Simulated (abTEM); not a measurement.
# Diffracted beams against thickness: KCl along [001]

KCl (space group Pm3̄m, No. 221), a = 3.819 Å. A parallel beam of 200 keV electrons enters along [001]; the intensities behind ever thicker crystals come from a multislice simulation (abTEM), averaged over 3 snapshots of vibrating atoms. Each diffracted beam stands for itself alone; its equivalents by symmetry are as strong.

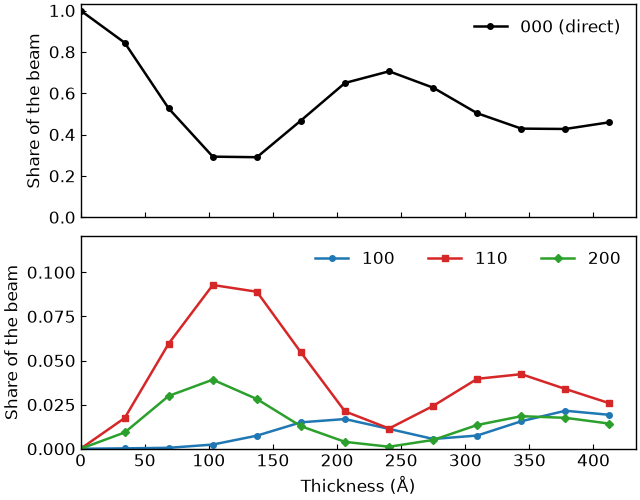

The direct beam falls to 29 % near 138 Å and is back at 71 % near 241 Å. Electrons scatter so strongly that those in the diffracted beams are scattered back again; in thick crystals intensity swings to and fro between the beams. The strongest diffracted beam, 110, reaches 9.3 % at 103 Å. The potential includes the change by bonding. With free atoms instead, the largest difference among the thicknesses shown is on 000 at 241 Å: 75.3 instead of 70.6 %. This is not the usual form of KCl, which has the space group Fm3̄m.

Run time: 32 s on 1 thread of Arm Neoverse N1, shared host (abTEM, diffraction pattern, KCl).
